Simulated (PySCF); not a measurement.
**C4H17BOSi2: density, localisation and related maps**

The calculation's input:

```
{"job": {"kind": "nmr", "xc": "PBE0", "basis": "pcSseg-1"}, "charge": 0, "multiplicity": 1}
C     -0.274039    -1.602401     1.325505
O     -0.061322    -0.780246     0.194143
B      1.455388    -1.060889    -0.519973
C      1.913316     0.373069    -1.116378
Si     2.341126     1.683025     0.174988
C     -1.112866    -0.884728    -0.766446
C     -2.380611    -0.184715    -0.303583
Si    -1.968393     1.510998     0.477497
H     -0.243044    -2.662306     1.053119
H      0.526859    -1.391969     2.030556
H     -1.235149    -1.369445     1.787025
H      2.134510    -1.441677     0.377041
H      1.244540    -1.904105    -1.339560
H      2.800110     0.207269    -1.732745
H      1.163625     0.776931    -1.803475
H      1.261827     1.856939     1.162060
H      2.554818     2.991361    -0.466233
H      3.567092     1.335447     0.902238
H     -0.732874    -0.391411    -1.661361
H     -1.288956    -1.942705    -1.008228
H     -2.936887    -0.810088     0.396387
H     -3.027387    -0.054869    -1.170713
H     -1.088601     2.246766    -0.421821
H     -3.249151     2.207600     0.638891
H     -1.374867     1.316294     1.800204
```

Command:

```sh
OMP_NUM_THREADS=1 python probes_run.py task.json out
```

Geometry: GFN2-xTB.

Theory: PBE0/pcSseg-1, SCF density, gas phase, non-relativistic in PySCF.

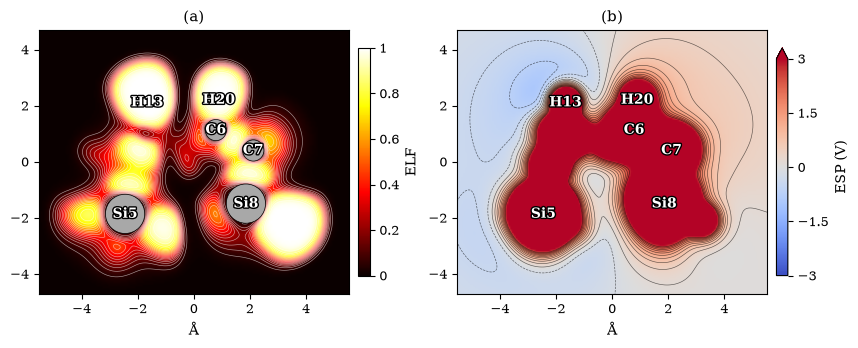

Figure 1. (a) electron localisation function; (b) electrostatic potential on the plane of atoms C6, C7 and Si8. Grey discs cover the atomic cores in the ELF map.

**What do the fields say about this system?**

The section cuts through Si, C and H sites. C–C (1.52 Å): the ELF peaks at about 0.95 between the atoms (localised, covalent bonding). C–Si (1.91 Å): the ELF peaks at about 0.95 between the atoms; a covalent bond. C–H (1.10 Å): the ELF climbs to about 1 towards the hydrogen, as it does in any bond to H; a covalent bond by its length. In this plane, outside the dense part of the molecule, the potential is most negative (−0.9 V) near H13.

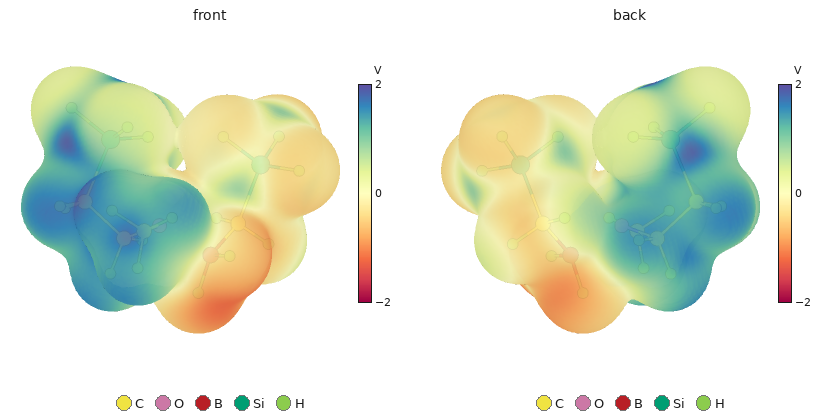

Figure 2. The electrostatic potential painted on the density surface at 0.004 e/bohr³, seen from the front and from behind; red is negative and blue positive.

**Describe the electrostatic potential map.**

The most negative region (about −1.1 V, or −25 kcal/mol for a unit charge) lies over H13, the most positive (about +1.9 V, or +44 kcal/mol for a unit charge) over Si8 and H11.

The PBE0/pcSseg-1 NMR shielding run behind this (25 atoms in its input) took 74 s (wall time) on one thread of Arm Neoverse V1, with a peak memory of 1.1 GiB. The host was shared, so the time is rough.
